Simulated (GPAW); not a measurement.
# How bonding lowers the inner potential of Ni

Ni in the cubic space group Fm3̄m, a = 3.511 Å. An unrelaxed 10.5 Å thick slab with its faces normal to [001] was run with PBE in GPAW. The curves are averages over planes parallel to the faces: above, the electron density less that of free spherical atoms; below, what this does to the electrostatic potential. Grey lines mark the atomic planes; the vacuum lies on both sides. The run is spin-polarised and started ferromagnetic.

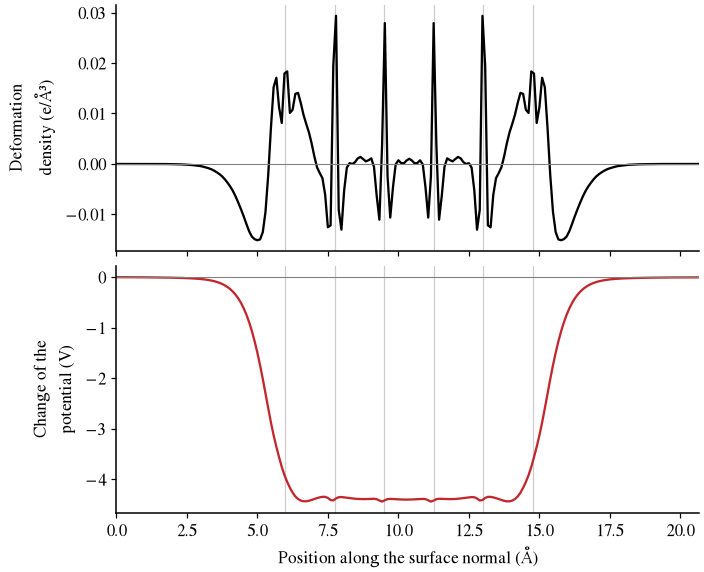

Averaged over the slab the potential changes by −4.25 V. Superposed free atoms alone have a mean inner potential of 27.81 V, so the slab comes to 23.56 V. The inner potential measures how far the electron clouds reach out, and bonding draws them in. An electron wave that passes through is shifted in phase by this potential, which is how electron holography measures it. The narrow spikes in the upper curve stem from the immediate surroundings of the nuclei.

Values given without a source come from calculations.

Wall times of the underlying runs (GPAW, PBE, spin-polarised, Ni), all on 4 MPI ranks of Arm Neoverse N1, shared host:

| run | atoms | k-mesh | cutoff | wall time |
| --- | --- | --- | --- | --- |
| SCF and density | 1 | 19×19×19 | 700 eV | 28 s |
| slab of the crystal | – | 7×7×1 | 500 eV | 17 min |
